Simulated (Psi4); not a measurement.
# B2H6 at SCAN/6-31G(d) (density fitting with cc-pvqz-jkfit, spherical functions, sweep point 5)

Aim: the vertical ionisation energy of B2H6 at SCAN/6-31G* (density fitting with cc-pvqz-jkfit, spherical functions, sweep point 5), from 2 runs. The job is set up through a Python script.

Program for the calculation: Psi4 1.11.

2 further runs of the same task are left out: 2 that didn't finish.

## 1. The structure to begin with

The species is B2H6 (8 atoms), meant as a singlet with charge 0. Geometry: relaxed at GFN2-xTB.

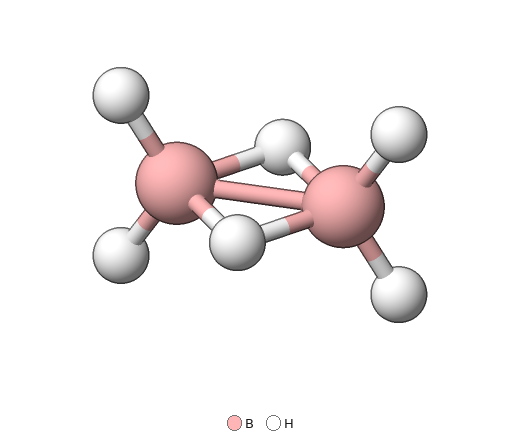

Viewed from a chosen angle; boron pink, hydrogen white.

## 2. A single-point energy at SCAN/6-31G(d) (density fitting with cc-pvqz-jkfit, spherical functions, sweep point 5)

Contents of job.py:

```python
import psi4

psi4.set_memory('1600 MB')
psi4.set_num_threads(1)
psi4.core.set_output_file('b2h6.out', False)

geom = psi4.geometry("""
0 1
B      0.512330    -0.651880     0.361590
H      1.348300    -1.184480    -0.267850
H      0.361730    -0.994490     1.474260
H      0.629670     0.651070     0.285640
B     -0.512660     0.652050    -0.361420
H     -1.347930     1.185240     0.267880
H     -0.360500     0.994270    -1.473760
H     -0.630940    -0.651780    -0.286340
symmetry c1
""")

psi4.set_options({
    'basis': '6-31G*',
    'puream': True,
    'scf_type': 'df',
    'dft_radial_points': 99,
    'dft_spherical_points': 590,
    'df_basis_scf': 'cc-pvqz-jkfit',
})

e_tot, wfn = psi4.energy("scan", return_wfn=True)
print(f'scan energy: {e_tot:.10f} Eh')
```

On the command line:

```bash
$ python job.py
```

b2h6.out:

```text
[...]
  Running in c1 symmetry.
[...]
  Nuclear repulsion =   31.952011159395475
[...]
  Multiplicity = 1
[...]
  Nalpha       = 8
  Nbeta        = 8
[...]
    Number of basis functions: 40
[...]
   @DF-RKS iter   1:   -53.14349962700591   -3.99520e-01   8.67069e-03 DIIS/ADIIS
[...]
   @DF-RKS iter   7:   -53.23343572865949   -8.03936e-10   3.83885e-07 DIIS
[...]
    Orbital Energies [Eh]
    ---------------------
    Doubly Occupied:
       1A     -6.639378     2A     -6.639216     3A     -0.632998
       4A     -0.435814     5A     -0.394688     6A     -0.355022
       7A     -0.351707     8A     -0.298620
[...]
  @DF-RKS Final Energy:   -53.23343572865949
   => Energetics <=
    Nuclear Repulsion Energy =             31.9520111593954752
    One-Electron Energy =                -132.0621723694367233
    Two-Electron Energy =                  57.1989902595999951
    DFT Exchange-Correlation Energy =     -10.3222647782182388
    Empirical Dispersion Energy =           0.0000000000000000
    VV10 Nonlocal Energy =                  0.0000000000000000
    Total Energy =                        -53.2334357286594866
[...]
 Multipole Moments:
 ------------------------------------------------------------------------------------
     Multipole            Electronic (a.u.)      Nuclear  (a.u.)        Total (a.u.)
 ------------------------------------------------------------------------------------
 L = 1.  Multiply by 2.5417464519 to convert [e a0] to [Debye]
 Dipole X            :         -0.0012231            0.0010612           -0.0001618
 Dipole Y            :          0.0006672           -0.0005467            0.0001205
 Dipole Z            :          0.0006360           -0.0005467            0.0000893
 Magnitude           :                                                    0.0002206
[...]
```

On the terminal:

```text
scan energy: -53.2334357287 Eh
```

It took 18 s on 1 thread of Intel Xeon Platinum 8259CL at 2.50GHz (Skylake/Cascade Lake), shared host; peak memory 0.88 GiB.

## 3. The doublet cation

Contents of b2h6.py:

```python
import psi4

psi4.set_memory(1600000000)
psi4.set_num_threads(1)
psi4.core.set_output_file('b2h6.out', False)

m = psi4.geometry("""
1 2
B      0.512330    -0.651880     0.361590
H      1.348300    -1.184480    -0.267850
H      0.361730    -0.994490     1.474260
H      0.629670     0.651070     0.285640
B     -0.512660     0.652050    -0.361420
H     -1.347930     1.185240     0.267880
H     -0.360500     0.994270    -1.473760
H     -0.630940    -0.651780    -0.286340
symmetry c1
""")

options = {'basis': '6-31G*', 'reference': 'uks', 'puream': True, 'scf_type': 'df', 'dft_radial_points': 99, 'dft_spherical_points': 590, 'df_basis_scf': 'cc-pvqz-jkfit', 'maxiter': 150}
psi4.set_options(options)

e, wfn = psi4.energy("scan", molecule=m, return_wfn=True)
print(f'scan energy: {e:.10f} Eh')
```

On the command line:

```bash
$ python b2h6.py
```

b2h6.out:

```text
[...]
  Running in c1 symmetry.
[...]
  Nuclear repulsion =   31.952011159395475
[...]
  Multiplicity = 2
[...]
  Nalpha       = 8
  Nbeta        = 7
[...]
    Number of basis functions: 40
[...]
   @DF-UKS iter   1:   -52.77847520233685   -3.44953e-02   5.17013e-03 DIIS/ADIIS
[...]
   @DF-UKS iter   9:   -52.80861375168719   -7.13914e-09   2.96773e-07 DIIS
[...]
   @S^2 Observed:                7.559753112E-01
[...]
    Orbital Energies [Eh]
    ---------------------
    Alpha Occupied:
       1A     -6.933390     2A     -6.933171     3A     -0.909951
       4A     -0.731899     5A     -0.654869     6A     -0.654434
       7A     -0.644111     8A     -0.606270
    Alpha Virtual:
       9A     -0.320491    10A     -0.161297    11A     -0.137508
      12A     -0.135579    13A     -0.049200    14A     -0.041770
      15A     -0.038166    16A      0.026040    17A      0.114405
      18A      0.128584    19A      0.143163    20A      0.174740
      21A      0.239768    22A      0.417559    23A      0.425353
      24A      0.482628    25A      0.601515    26A      0.608836
[...]
  @DF-UKS Final Energy:   -52.80861375168719
   => Energetics <=
    Nuclear Repulsion Energy =             31.9520111593954752
    One-Electron Energy =                -127.5307197976398754
    Two-Electron Energy =                  52.7337959276194042
    DFT Exchange-Correlation Energy =      -9.9637010410622011
    Empirical Dispersion Energy =           0.0000000000000000
    VV10 Nonlocal Energy =                  0.0000000000000000
    Total Energy =                        -52.8086137516871901
[...]
 Multipole Moments:
 ------------------------------------------------------------------------------------
     Multipole            Electronic (a.u.)      Nuclear  (a.u.)        Total (a.u.)
 ------------------------------------------------------------------------------------
 L = 1.  Multiply by 2.5417464519 to convert [e a0] to [Debye]
 Dipole X            :         -0.0000584            0.0010612            0.0010029
 Dipole Y            :         -0.0004689           -0.0005467           -0.0010156
 Dipole Z            :          0.0010620           -0.0005467            0.0005153
 Magnitude           :                                                    0.0015175
[...]
```

The script printed:

```text
scan energy: -52.8086137517 Eh
```

Run time: 30 s. Hardware: 1 thread of Intel Xeon Platinum 8259CL at 2.50GHz (Skylake/Cascade Lake), shared host; peak memory 0.88 GiB.

## 4. Outcome

Level: SCAN/6-31G* (density fitting with cc-pvqz-jkfit, spherical functions, sweep point 5).

| quantity | value |
| --- | --- |
| singlet B2H6: total energy | -53.23344 Eh |
| singlet B2H6: dipole moment | 0.00 D |
| singlet B2H6: HOMO energy | -8.13 eV |
| singlet B2H6: LUMO energy | -1.57 eV |
| singlet B2H6: HOMO–LUMO gap | 6.56 eV |
| doublet cation: total energy | -52.80861 Eh |
| doublet cation: HOMO energy (highest over α and β) | -16.50 eV |
| doublet cation: LUMO energy (lowest over α and β) | -14.99 eV |
| doublet cation: ⟨S²⟩ | 0.756 |
| vertical ionisation energy (to the doublet cation) | 11.560 eV |

**Reading.** The vertical ionisation energy comes to 11.56 eV (267 kcal/mol). The negative HOMO energy of the first species, 8.13 eV, lies 3.43 eV below that difference.
